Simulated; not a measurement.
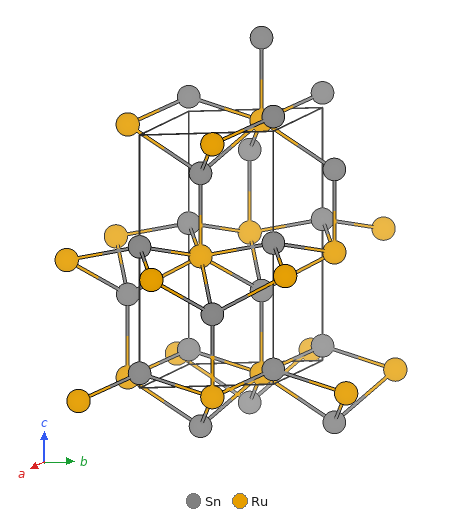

A ball-and-stick rendering, viewed slightly off an axis. The outline marks the conventional unit cell. Bonded neighbours in the next cells are drawn too. Cell: a = 4.39 Å, b = 4.39 Å, c = 8.34 Å, α = 90.00°, β = 90.00°, γ = 120.00°.

The initial geometry was a random cell made by a generator, so it need not be a real form of the compound. Earlier steps of the study may have refined or changed the cell and positions. It was the input of a calculation with the program.

### Explain the picture.

This is Sn$_{2}$Ru. The lattice is primitive hexagonal and the space group P6_3mc (No. 186). Content of the cell: 4 Sn, 2 Ru (Z = 2). About every Ru there are seven Sn at about 2.6 to 2.9 Å. Sn takes two kinds of site: 2b with four Ru in a distorted tetrahedral arrangement at about 2.7 to 2.9 Å; 2a with three Ru at about 2.6 Å. The bonds build a three-dimensional framework.

Level of theory: DFT PBE, scalar-relativistic, plane waves, PAW. Settings were a 420 eV plane-wave basis, k-mesh 12×12×6, Gaussian smearing of 0.1 eV, no spin polarisation.

### What is the band gap, if any?

A metal: bands cross the Fermi level.

### What net charge does each kind of atom have (Bader)?

Sn +0.31 to +0.46 e; Ru -0.77 e.

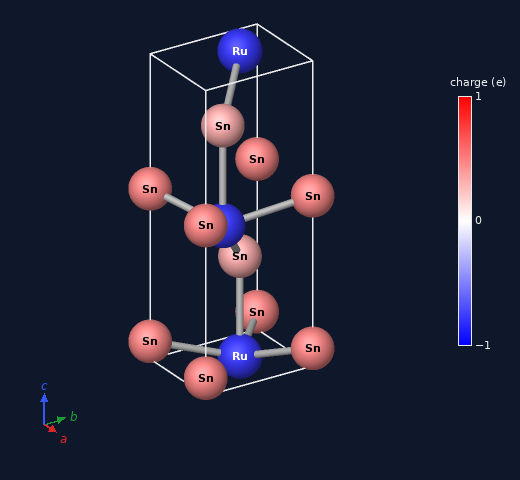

The atoms coloured by those charges. The run's cell of 6 atoms is drawn.

### Has the structure come to rest?

Yes. The largest force is 0.01 eV/Å. The pressure is 0.0 GPa, close to zero.

Timing: the PBE single point behind this (6 atoms in its input) took 1.7 min of wall time on one thread of AMD EPYC 9R45 (Zen 5), with a peak memory of 0.96 GiB. Launch command: `dft run input.yaml --threads 1 --pin off --max-ram 2560MiB --backend cpu --events-out ev --progress --plain --runs-dir out`. The host was shared, and the program was a development build.
